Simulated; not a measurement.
# Ag2B5: what a guessed cell relaxes into, part 2 of 3

Aim: relax a trial structure of Ag2B5 and see where it ends.

DFT PBE, scalar-relativistic, plane waves, PAW. The steps go on from the part before.

**3. A loose first relaxation**

input.yaml reads:

```yaml
crystal:
  lattice:
    - [4.2060251, 0.0, 0.0]
    - [-2.10301255, 3.64252459, 0.0]
    - [0.0, 0.0, 4.65039782]
  atoms:
    - { symbol: Ag, position: [0.0, 0.0, 0.0] }
    - { symbol: Ag, position: [0.0, 0.0, 0.5] }
    - { symbol: B, position: [0.5, 0.0, 0.0] }
    - { symbol: B, position: [0.0, 0.5, 0.0] }
    - { symbol: B, position: [0.5, 0.5, 0.0] }
    - { symbol: B, position: [0.33333333, 0.66666667, 0.0] }
    - { symbol: B, position: [0.66666667, 0.33333333, 0.0] }
basis:
  ecutwfc: 420
kpoints:
  mp_grid: { grid: [6, 6, 4] }
hamiltonian:
  xc: pbe
scf:
  occupations: { method: gaussian, width: 0.1 }
  lower_state_search: "off"
output:
  forces: true
  stress: true
  eigenvalues: true
relax:
  adjacent_minimum: "off"
  f_tol: 0.04
  max_steps: 70
  cell: { stress_tol: 0.4 }
```

Command:

```bash
$ dft run input.yaml --threads 1 --pin off --max-ram 2560MiB --backend cpu --events-out ev --progress --plain --runs-dir out
```

Output:

```text
Warning: RAYON_NUM_THREADS=1 ignored (pool sized by the plan → 1); use --threads N
Engine: dft, x86_64-unknown-linux-gnu
Pseudopotentials: kind: paw
Pseudopotential: Ag, paw, valence charge 19, recommended cutoff 420 eV (normal), Ag.paw
Pseudopotential: B, paw, valence charge 3, recommended cutoff 420 eV (normal), B.paw
Functional definition: PBE
  parameter kappa = 0.804
  parameter beta = 0.06672455060314922
  exchange = pbe_x(kappa = kappa, mu = beta*pi^2/3)
  correlation = pbe_c(beta = beta)
Crystal: 7 atoms, lattice volume = 71.247 Å³
Basis set: ecut = 420 eV, 1389 PW (Γ), exchange–correlation on 60×60×64 points (8 copies of the dense FFT grid, shifted against one another)
Bands: 34, of which v1, the nominal top of the filled ones, is band 27 counted from 1 (26 counted from 0)
Symmetry: 24 space group operations
Space group: P6/mmm (ITA 191), of the structure as read, at distance tolerance 4.1e-5 Å
k-points: 21 of 144
Non-local potential: Ag, projectors of the file, l = 0: 3, l = 1: 2, l = 2: 2, l = 3: 1
Non-local potential: B, projectors of the file, l = 0: 2, l = 1: 2, l = 2: 1
PAW form: soft (Blöchl's): semilocal exchange-correlation on the pseudo side does not see the compensation charge
PAW one-centre angular grid: Ag, 590 points (default); XC on 64 Gauss nodes
PAW one-centre angular grid: B, 110 points (default); XC on 64 Gauss nodes
Initial density: superposition of atomic densities (neutral atoms: chi_scale 0, normalization atom), corrected by the library's trained network
Initial wavefunctions: pseudopotential atomic-orbital guess
Functional: x = pbe(κ = 0.804, μ = 0.2195149727645171), c = pbe(β = 0.06672455060314922)
SCF iter   1: F=—  HF=-15930.814721 eV  |F-HF|=—  |Δ(HF+E_count)|=         —  Δρ=2.54e-2  dr2=5.05e-1  ethr=1.77e-3  ⟨swp⟩=6.4  Hψ=3141  notcnv=0
preconditioner: auto → LDOS  [metal: Δε(μ)=0.038 eV  Ē_g=10.757 eV  σ=0.100 eV  W_gap=0.20  n_scr=20 (ndim 8)  ℏωp=26.8 eV  f_vac=0.109  D(μ)=2.20/eV (n_scr^D=20)  β→1.0]
SCF iter   2: F=—  HF=-15930.678299 eV  |F-HF|=—  |Δ(HF+E_count)|=   1.36e-1  Δρ=1.16e-2  dr2=7.10e-2  ethr=9.53e-4  ⟨swp⟩=2.5  Hψ=1405  notcnv=0  defer=40
SCF iter   3: F=—  HF=-15930.667968 eV  |F-HF|=—  |Δ(HF+E_count)|=   1.03e-2  Δρ=5.21e-3  dr2=2.48e-2  ethr=1.34e-4  ⟨swp⟩=2.0  Hψ=1341  notcnv=0  defer=40
SCF iter   4: F=—  HF=-15930.662911 eV  |F-HF|=—  |Δ(HF+E_count)|=   5.06e-3  Δρ=2.46e-3  dr2=8.81e-3  ethr=4.69e-5  ⟨swp⟩=2.6  Hψ=1303  notcnv=0  defer=39
SCF iter   5: F=—  HF=-15930.661167 eV  |F-HF|=—  |Δ(HF+E_count)|=   1.74e-3  Δρ=1.32e-3  dr2=1.37e-3  ethr=1.66e-5  ⟨swp⟩=2.4  Hψ=1083  notcnv=0  defer=39
SCF iter   6: F=—  HF=-15930.660840 eV  |F-HF|=—  |Δ(HF+E_count)|=   3.27e-4  Δρ=4.85e-4  dr2=1.82e-4  ethr=2.59e-6  ⟨swp⟩=2.3  Hψ=1095  notcnv=0  defer=39
SCF iter   7: F=—  HF=-15930.660809 eV  |F-HF|=—  |Δ(HF+E_count)|=   3.04e-5  Δρ=1.32e-4  dr2=2.01e-5  ethr=3.44e-7  ⟨swp⟩=2.0  Hψ=938  notcnv=0  defer=39
SCF iter   8: F=—  HF=-15930.660700 eV  |F-HF|=—  |Δ(HF+E_count)|=   1.09e-4  Δρ=3.31e-5  dr2=7.70e-7  ethr=3.79e-8  ⟨swp⟩=2.0  Hψ=959  notcnv=0  defer=39
SCF iter   9: F=-15930.660700 eV  HF=-15930.660700 eV  |F-HF|=7.68e-9  |Δ(HF+E_count)|=   5.19e-8  Δρ=4.51e-6  dr2=1.22e-8  ethr=1.89e-10  ⟨swp⟩=8.9  Hψ=3769  notcnv=0
SCF 1 converged in 9 iterations: F = -15930.660700 eV  dr2 = 1.22e-8
relax step   1: F+E_penalty+E_count = -15930.66070015 eV  Δ(F+E_penalty+E_count) = +0.000e0 eV  max|allowed force component| = 5.287e-17 eV/Å  Δτ_max = 0.0000 Å  P = +152.963 GPa  Ω = 71.247 Å³  (9 SCF iters, dr2 threshold 1.00e-7 eV, accepted)
Crystal: 7 atoms, lattice volume = 79.572 Å³
Basis set: ecut = 420 eV, 1545 PW (Γ), exchange–correlation on 60×60×64 points (8 copies of the dense FFT grid, shifted against one another)
Initial density: handed on by an earlier stage of this run
Initial wavefunctions: those handed on with the density
SCF iter   1: F=—  HF=-15939.647039 eV  |F-HF|=—  |Δ(HF+E_count)|=         —  Δρ=4.49e-2  dr2=3.72e0  ethr=3.10e-3  ⟨swp⟩=6.5  Hψ=2902  notcnv=0
preconditioner: auto → LDOS  [insulator: Δε(μ)=0.125 eV  Ē_g=10.222 eV  σ=0.100 eV  W_gap=0.61  n_scr=20 (ndim 8)  ℏωp=25.3 eV  f_vac=0.118  D(μ)=1.64/eV (n_scr^D=8)  ε∞_Penn≈7.1  β→1.0]
SCF iter   2: F=—  HF=-15938.610549 eV  |F-HF|=—  |Δ(HF+E_count)|=    1.04e0  Δρ=1.62e-2  dr2=1.11e-1  ethr=3.10e-3  ⟨swp⟩=3.0  Hψ=1441  notcnv=0  defer=45
SCF iter   3: F=—  HF=-15938.605256 eV  |F-HF|=—  |Δ(HF+E_count)|=   5.29e-3  Δρ=1.07e-2  dr2=8.75e-2  ethr=2.10e-4  ⟨swp⟩=2.1  Hψ=1561  notcnv=0  defer=40
SCF iter   4: F=—  HF=-15938.583373 eV  |F-HF|=—  |Δ(HF+E_count)|=   2.19e-2  Δρ=3.26e-3  dr2=7.04e-3  ethr=1.65e-4  ⟨swp⟩=2.0  Hψ=1240  notcnv=0  defer=40
SCF iter   5: F=—  HF=-15938.581816 eV  |F-HF|=—  |Δ(HF+E_count)|=   1.56e-3  Δρ=1.23e-3  dr2=1.91e-3  ethr=1.33e-5  ⟨swp⟩=2.0  Hψ=1291  notcnv=0  defer=40
SCF iter   6: F=—  HF=-15938.581449 eV  |F-HF|=—  |Δ(HF+E_count)|=   3.67e-4  Δρ=4.94e-4  dr2=3.37e-4  ethr=3.61e-6  ⟨swp⟩=2.0  Hψ=892  notcnv=0  defer=40
SCF iter   7: F=—  HF=-15938.581245 eV  |F-HF|=—  |Δ(HF+E_count)|=   2.04e-4  Δρ=1.04e-4  dr2=1.31e-5  ethr=6.35e-7  ⟨swp⟩=2.0  Hψ=946  notcnv=0  defer=40
SCF iter   8: F=-15938.581244 eV  HF=-15938.581244 eV  |F-HF|=2.71e-8  |Δ(HF+E_count)|=   1.67e-6  Δρ=2.19e-5  dr2=3.17e-7  ethr=1.32e-9  ⟨swp⟩=9.5  Hψ=3543  notcnv=0
SCF 2 converged in 8 iterations: F = -15938.581244 eV  dr2 = 3.17e-7
relax step   2: F+E_penalty+E_count = -15938.58124354 eV  Δ(F+E_penalty+E_count) = -7.921e0 eV  max|allowed force component| = 3.119e-16 eV/Å  Δτ_max = 0.0000 Å  P = +103.850 GPa  Ω = 79.572 Å³  energy of the carried Pulay correction = -1.220e-2 eV  (8 SCF iters, dr2 threshold 7.00e-7 eV, accepted)
Crystal: 7 atoms, lattice volume = 88.318 Å³
Basis set: ecut = 420 eV, 1725 PW (Γ), exchange–correlation on 60×60×64 points (8 copies of the dense FFT grid, shifted against one another)
SCF iter   1: F=—  HF=-15945.022045 eV  |F-HF|=—  |Δ(HF+E_count)|=         —  Δρ=3.62e-2  dr2=2.73e0  ethr=3.10e-3  ⟨swp⟩=5.5  Hψ=2494  notcnv=0
preconditioner: auto → LDOS  [metal: Δε(μ)=0.035 eV  Ē_g=9.540 eV  σ=0.100 eV  W_gap=0.20  n_scr=20 (ndim 8)  ℏωp=24.0 eV  f_vac=0.124  D(μ)=3.03/eV (n_scr^D=20)  β→1.0]
SCF iter   2: F=—  HF=-15944.349072 eV  |F-HF|=—  |Δ(HF+E_count)|=   6.73e-1  Δρ=1.53e-2  dr2=4.18e-1  ethr=3.10e-3  ⟨swp⟩=2.2  Hψ=1102  notcnv=0  defer=50
SCF iter   3: F=—  HF=-15944.251747 eV  |F-HF|=—  |Δ(HF+E_count)|=   9.73e-2  Δρ=8.04e-3  dr2=7.99e-2  ethr=7.89e-4  ⟨swp⟩=3.0  Hψ=1420  notcnv=0  defer=50
SCF iter   4: F=—  HF=-15944.239694 eV  |F-HF|=—  |Δ(HF+E_count)|=   1.21e-2  Δρ=6.42e-3  dr2=2.62e-2  ethr=1.51e-4  ⟨swp⟩=2.1  Hψ=1419  notcnv=0  defer=46
SCF iter   5: F=—  HF=-15944.232652 eV  |F-HF|=—  |Δ(HF+E_count)|=   7.04e-3  Δρ=1.07e-3  dr2=1.66e-3  ethr=4.95e-5  ⟨swp⟩=2.0  Hψ=1261  notcnv=0  defer=46
SCF iter   6: F=—  HF=-15944.232606 eV  |F-HF|=—  |Δ(HF+E_count)|=   4.62e-5  Δρ=7.03e-4  dr2=3.26e-4  ethr=3.13e-6  ⟨swp⟩=2.0  Hψ=972  notcnv=0  defer=46
SCF iter   7: F=—  HF=-15944.232433 eV  |F-HF|=—  |Δ(HF+E_count)|=   1.74e-4  Δρ=1.83e-4  dr2=4.53e-5  ethr=6.16e-7  ⟨swp⟩=2.0  Hψ=1161  notcnv=0  defer=46
SCF iter   8: F=—  HF=-15944.232427 eV  |F-HF|=—  |Δ(HF+E_count)|=   5.64e-6  Δρ=4.84e-5  dr2=2.74e-6  ethr=8.55e-8  ⟨swp⟩=2.0  Hψ=956  notcnv=0  defer=46
SCF iter   9: F=-15944.232427 eV  HF=-15944.232427 eV  |F-HF|=3.62e-8  |Δ(HF+E_count)|=   1.90e-7  Δρ=7.20e-6  dr2=7.38e-8  ethr=1.32e-9  ⟨swp⟩=10.4  Hψ=3138  notcnv=0
SCF 3 converged in 9 iterations: F = -15944.232427 eV  dr2 = 7.38e-8
relax step   3: F+E_penalty+E_count = -15944.23242671 eV  Δ(F+E_penalty+E_count) = -5.651e0 eV  max|allowed force component| = 1.480e-16 eV/Å  Δτ_max = 0.0000 Å  P = +69.567 GPa  Ω = 88.318 Å³  energy of the carried Pulay correction = -2.363e-2 eV  (9 SCF iters, dr2 threshold 7.00e-7 eV, accepted)
[... from here on, the SCF cycles and remarks between the steps are left out ...]
relax step   4: F+E_penalty+E_count = -15948.11118781 eV  Δ(F+E_penalty+E_count) = -3.879e0 eV  max|allowed force component| = 2.220e-16 eV/Å  Δτ_max = 0.0000 Å  P = +42.651 GPa  Ω = 97.858 Å³  energy of the carried Pulay correction = -3.475e-2 eV  (8 SCF iters, dr2 threshold 7.00e-7 eV, accepted)
relax step   5: F+E_penalty+E_count = -15950.49785599 eV  Δ(F+E_penalty+E_count) = -2.387e0 eV  max|allowed force component| = 2.961e-16 eV/Å  Δτ_max = 0.0000 Å  P = +22.762 GPa  Ω = 108.293 Å³  energy of the carried Pulay correction = -4.561e-2 eV  (8 SCF iters, dr2 threshold 7.00e-7 eV, accepted)
relax step   6: F+E_penalty+E_count = -15951.63964737 eV  Δ(F+E_penalty+E_count) = -1.142e0 eV  max|allowed force component| = 3.701e-17 eV/Å  Δτ_max = 0.0000 Å  P = +5.647 GPa  Ω = 120.519 Å³  energy of the carried Pulay correction = -5.691e-2 eV  (8 SCF iters, dr2 threshold 7.00e-7 eV, accepted)
relax step   7: F+E_penalty+E_count = -15951.72128389 eV  Δ(F+E_penalty+E_count) = -8.164e-2 eV  max|allowed force component| = 8.195e-17 eV/Å  Δτ_max = 0.0000 Å  P = -0.062 GPa  Ω = 125.342 Å³  energy of the carried Pulay correction = -6.102e-2 eV  (7 SCF iters, dr2 threshold 7.00e-7 eV, accepted)
relax step   8: F+E_penalty+E_count = -15952.74381812 eV  Δ(F+E_penalty+E_count) = -1.023e0 eV  max|allowed force component| = 1.190e-16 eV/Å  Δτ_max = 0.0000 Å  P = +9.130 GPa  Ω = 125.342 Å³  stress off target by 1.17e1 GPa  SCF on the basis re-selected at this cell (its energy is not comparable with the rows above)  (8 SCF iters)
relax step   9: F+E_penalty+E_count = -15953.07470629 eV  Δ(F+E_penalty+E_count) = -3.309e-1 eV  max|allowed force component| = 9.913e-17 eV/Å  Δτ_max = 0.0000 Å  P = +3.926 GPa  Ω = 133.530 Å³  energy of the carried Pulay correction = -6.519e-3 eV  (7 SCF iters, dr2 threshold 7.00e-7 eV, accepted)
relax step  10: F+E_penalty+E_count = -15953.16348121 eV  Δ(F+E_penalty+E_count) = -8.877e-2 eV  max|allowed force component| = 6.212e-17 eV/Å  Δτ_max = 0.0000 Å  P = +0.547 GPa  Ω = 140.566 Å³  energy of the carried Pulay correction = -1.398e-2 eV  (7 SCF iters, dr2 threshold 7.00e-7 eV, accepted)
relax step  11: F+E_penalty+E_count = -15953.16351027 eV  Δ(F+E_penalty+E_count) = -2.906e-5 eV  max|allowed force component| = 1.176e-16 eV/Å  Δτ_max = 0.0000 Å  P = -0.088 GPa  Ω = 142.458 Å³  energy of the carried Pulay correction = -1.632e-2 eV  (6 SCF iters, dr2 threshold 7.00e-7 eV, accepted)
Basis set: ecut = 420 eV, 2777 PW (Γ), exchange–correlation on 80×80×72 points (8 copies of the dense FFT grid, shifted against one another)
iter 1 solved again at ethr=1.38e-7 eV; its pass at ethr=3.10e-3 eV (dr2=7.31e-5 eV) is discarded
SCF iter   1: F=—  HF=-15953.176751 eV  |F-HF|=—  |Δ(HF+E_count)|=         —  Δρ=3.44e-4  dr2=1.90e-5  ethr=1.38e-7  ⟨swp⟩=3.7  Hψ=4811  notcnv=0
preconditioner: auto → LDOS  [metal: Δε(μ)=0.055 eV  Ē_g=7.040 eV  σ=0.100 eV  W_gap=0.28  n_scr=26 (ndim 8)  ℏωp=18.9 eV  f_vac=0.198  D(μ)=2.37/eV (n_scr^D=8)  β→1.0]
SCF iter   2: F=—  HF=-15953.179454 eV  |F-HF|=—  |Δ(HF+E_count)|=   2.70e-3  Δρ=7.93e-5  dr2=6.87e-6  ethr=3.59e-8  ⟨swp⟩=2.0  Hψ=1273  notcnv=0
SCF iter   3: F=—  HF=-15953.179436 eV  |F-HF|=—  |Δ(HF+E_count)|=   1.80e-5  Δρ=6.27e-5  dr2=4.86e-6  ethr=1.30e-8  ⟨swp⟩=2.0  Hψ=1268  notcnv=0
SCF iter   4: F=—  HF=-15953.179446 eV  |F-HF|=—  |Δ(HF+E_count)|=   9.53e-6  Δρ=2.37e-5  dr2=6.79e-7  ethr=9.17e-9  ⟨swp⟩=2.7  Hψ=1164  notcnv=0
SCF iter   5: F=—  HF=-15953.179446 eV  |F-HF|=—  |Δ(HF+E_count)|=   8.56e-8  Δρ=5.77e-6  dr2=4.15e-8  ethr=1.28e-9  ⟨swp⟩=2.1  Hψ=1030  notcnv=0
SCF iter   6: F=-15953.179446 eV  HF=-15953.179446 eV  |F-HF|=2.03e-9  |Δ(HF+E_count)|=   4.13e-9  Δρ=1.38e-6  dr2=2.46e-9  ethr=8.45e-12  ⟨swp⟩=4.5  Hψ=3310  notcnv=0
SCF 12 converged in 6 iterations: F = -15953.179446 eV  dr2 = 2.46e-9
relax step  12: F+E_penalty+E_count = -15953.17944583 eV  Δ(F+E_penalty+E_count) = -1.594e-2 eV  max|allowed force component| = 1.110e-16 eV/Å  Δτ_max = 0.0000 Å  P = -0.092 GPa  Ω = 142.458 Å³  stress off target by 1.33e-1 GPa  SCF on the basis re-selected at this cell (its energy is not comparable with the rows above)  (6 SCF iters)
basis re-selected at this cell: Δ(F+E_penalty+E_count) = -1.594e-2 eV, ΔP = -0.004 GPa vs the last step (what re-selecting the basis moved, of the pressure what is left beyond the Pulay correction that the steps carried, after the strain that the cell walked since its last selection, with what the two solves' SCF thresholds leave and, on support functions, any second-order correction that the steps lacked; it is no measure of the basis error at this ecutwfc). The dense FFT grid was sized anew with the basis: this SCF ran on 40×40×36 points, the steps before it on 36×36×36, so part of this shift can come from that change (see relax.cell in the input reference). This SCF's stress stands 1.33e-1 GPa from its target on what of the cell is left free (relax.cell.stress_tol is 4.00e-1 GPa) and its largest allowed force component is 1.11e-16 eV/Å (relax.f_tol is 4.00e-2 eV/Å): within both
SCF converged after 6 iterations
Free energy (F): -15953.179446 eV
Harris-Foulkes:  -15953.179446 eV  (|F-HF|=2.03e-9)
Internal energy: -15953.167604 eV  (E = F + TS)
E sigma→0 (E₀):  -15953.173525 eV
Entropy (-TS):   -0.011842 eV (-1.692 meV/atom)
Fermi energy:    3.918531 eV
--- Per-component energies (eV) ---
  E_band       = -957.872121
  E_kinetic    = 1278.377149
  E_local      = -8703.927879  (includes V_loc(G=0)·N_el)
  E_nonlocal   = 229.842546
  E_hartree    = 3862.807440
  E_xc         = -518.979391
  E_vxc        = -644.504405  (∫ρ·V_xc dr)
  E_paw        = -8201.074446  (= ΣΔE_a)
  E_vpaw       = -843.277693  (= ΣTr[D̂ρ^β])
  E_aug_tail   = 0.000615  (compensation charges beyond the density's cutoff)
  E_ewald      = -3900.213637
  E_smearing   = -0.011842  (= −TS)
  E_closure    = -0.000000  (closes the sum)
  Σ components = -15953.179446   (vs F -15953.179446, Δ=0.00e0)
--- Forces (eV/Å), atoms counted from 1 ---
  atom   1  Ag     0.00000000    -0.00000000     0.00000000
  atom   2  Ag    -0.00000000    -0.00000000     0.00000000
  atom   3  B      0.00000000     0.00000000     0.00000000
  atom   4  B      0.00000000    -0.00000000    -0.00000000
  atom   5  B      0.00000000     0.00000000    -0.00000000
  atom   6  B      0.00000000    -0.00000000    -0.00000000
  atom   7  B     -0.00000000     0.00000000     0.00000000
  max |Σ_I F_I| component: 9.25e-18 eV/Å
--- Stress (GPa, compression-positive) ---
       -0.071369       0.000000       0.000000
        0.000000      -0.071369      -0.000000
        0.000000      -0.000000      -0.132917
  P = ⅓ Tr σ = -0.0919 GPa (-0.919 kbar)
--- Band table (eV; the first three rows and the last of 21) ---
  k-point 0: bands = ["-87.4962", "-86.8189", "-51.0411", "-50.9664", "-50.9664", "-50.3957", "-50.2917", "-50.2917", "-6.2052", "-3.2845", "-2.2075", "-2.2075", "-1.2706", "-0.3691", "-0.3691", "0.2287", "0.2287", "0.8345", "0.8345", "0.9200", "0.9200", "1.3306", "1.3306", "1.5007", "1.5013", "3.1043", "5.5672", "5.5672", "6.3811", "6.4109", "6.4109", "7.8402", "8.2173", "8.8016"]
  k-point 1: bands = ["-87.4961", "-86.8189", "-51.0333", "-50.9663", "-50.9663", "-50.4041", "-50.2918", "-50.2918", "-6.1865", "-3.2796", "-2.1958", "-2.1958", "-0.8778", "-0.2254", "-0.2254", "0.2116", "0.2116", "0.8389", "0.8389", "0.8985", "0.8985", "1.1048", "1.1394", "1.1394", "1.1890", "3.5887", "5.6814", "5.6814", "6.0414", "6.2563", "6.3222", "6.3222", "8.8056", "9.9175"]
  k-point 2: bands = ["-87.4961", "-86.8190", "-51.0252", "-50.9663", "-50.9663", "-50.4127", "-50.2919", "-50.2919", "-6.1676", "-3.2746", "-2.1840", "-2.1840", "-0.0575", "0.0435", "0.0435", "0.1031", "0.1031", "0.3669", "0.8466", "0.8466", "0.8514", "0.8735", "0.8735", "0.9180", "0.9180", "4.3224", "4.8172", "5.7994", "5.7994", "6.1405", "6.2392", "6.2392", "8.8096", "9.5524"]
  k-point 20: bands = ["-87.4961", "-86.8190", "-51.0252", "-50.9663", "-50.9663", "-50.4127", "-50.2919", "-50.2919", "-5.1199", "-5.1199", "-2.7694", "-0.5489", "-0.5489", "-0.0330", "-0.0059", "-0.0059", "0.4170", "0.5431", "0.5431", "0.8036", "0.8036", "0.8813", "0.8813", "1.8308", "2.8012", "2.8012", "2.8566", "3.3014", "6.8934", "7.0267", "7.0267", "8.6869", "9.2654", "9.2654"]
--- Relaxed structure (10 steps of the walk, 10 accepted, 2 SCFs on fresh bases) ---
  F+E_penalty+E_count = -15953.17944583 eV   max|allowed force component| = 1.110e-16 eV/Å   (the final SCF, on the basis selected at the relaxed cell)
  cell:  # Å, volume = 142.4581 Å³
    - [5.541571741232264, 2.540197857363572e-33, -3.1258885091715586e-33]
    - [-2.770785870616132, 4.799141904801107, 1.7890132297328808e-33]
    - [-3.456143212208805e-33, 2.8862143380483754e-34, 5.35661572172684]
  atoms:
    - { symbol: Ag, position: [-7.894107378485267e-34, -1.1279874982841347e-34, 6.588873714519077e-83] }
    - { symbol: Ag, position: [2.942107480860569e-34, 6.950464426169656e-35, 0.5] }
    - { symbol: B, position: [0.5, -7.094056870802567e-35, -4.276423536147513e-50] }
    - { symbol: B, position: [9.91267785018367e-68, 0.5, 2.1382117680737565e-50] }
    - { symbol: B, position: [0.5, 0.5, -2.1382117680737565e-50] }
    - { symbol: B, position: [0.33333333333333337, 0.6666666666666667, 0.0] }
    - { symbol: B, position: [0.6666666666666667, 0.33333333333333337, -4.276423536147513e-50] }
```

Run time: 92 s. Hardware: 1 thread of Intel Xeon Platinum 8259CL at 2.50GHz (Skylake/Cascade Lake), shared host; peak memory 0.45 GiB.

Relaxation path:

| step | energy from step 1 (eV/cell) | largest force component (eV/Å) | pressure (GPa) | volume (Å³) |
| --- | --- | --- | --- | --- |
| 1 | 0.0000 | 0.0000 | 152.96 | 71.25 |
| 2 | -7.9205 | 0.0000 | 103.85 | 79.57 |
| 3 | -13.5717 | 0.0000 | 69.57 | 88.32 |
| 4 | -17.4505 | 0.0000 | 42.65 | 97.86 |
| 5 | -19.8372 | 0.0000 | 22.76 | 108.29 |
| 6 | -20.9789 | 0.0000 | 5.65 | 120.52 |
| 7 | -21.0606 | 0.0000 | -0.06 | 125.34 |
| 8 | -22.0831 | 0.0000 | 9.13 | 125.34 |
| 9 | -22.4140 | 0.0000 | 3.93 | 133.53 |
| 10 | -22.5028 | 0.0000 | 0.55 | 140.57 |
| 11 | -22.5028 | 0.0000 | -0.09 | 142.46 |
| 12 | -22.5187 | 0.0000 | -0.09 | 142.46 |

Step 1 is the start. Steps 8, 12 each repeat the geometry before them on a plane-wave basis chosen anew, so the energy can jump there without any move.

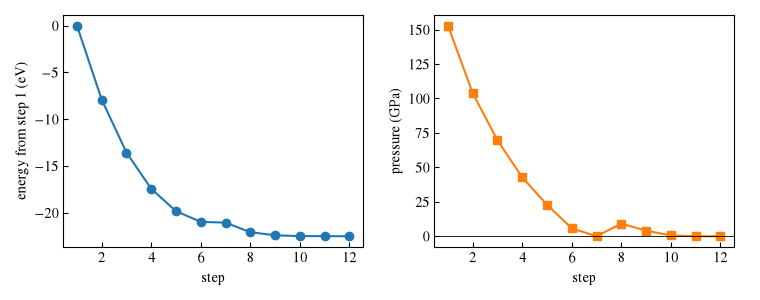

Energy and pressure along the relaxation.

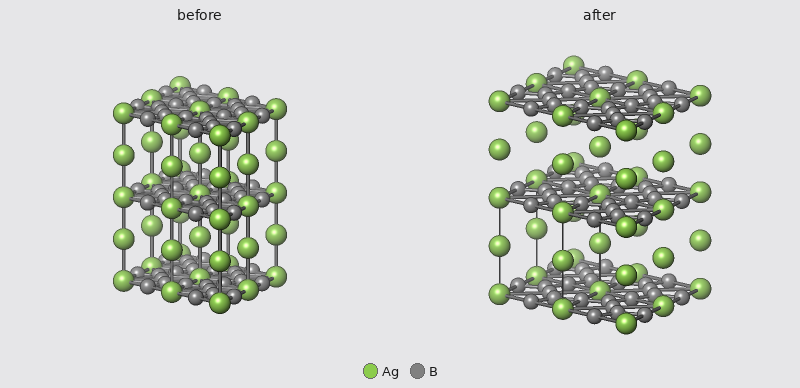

Before and after, at one scale.

|  | before | after | change |
| --- | --- | --- | --- |
| a (Å) | 4.206 | 5.542 | +31.8 % |
| b (Å) | 4.206 | 5.542 | +31.8 % |
| c (Å) | 4.650 | 5.357 | +15.2 % |
| volume (Å³/atom) | 10.18 | 20.35 | +100.0 % |
| shortest distance (Å) | 1.214 | 1.600 | +31.8 % |
| space group (0.01 Å) | P6/mmm | P6/mmm | same |

The run keeps the 24 symmetry operations of the start, so it could not have lowered the symmetry.

(Continued in part 3 of 3.)
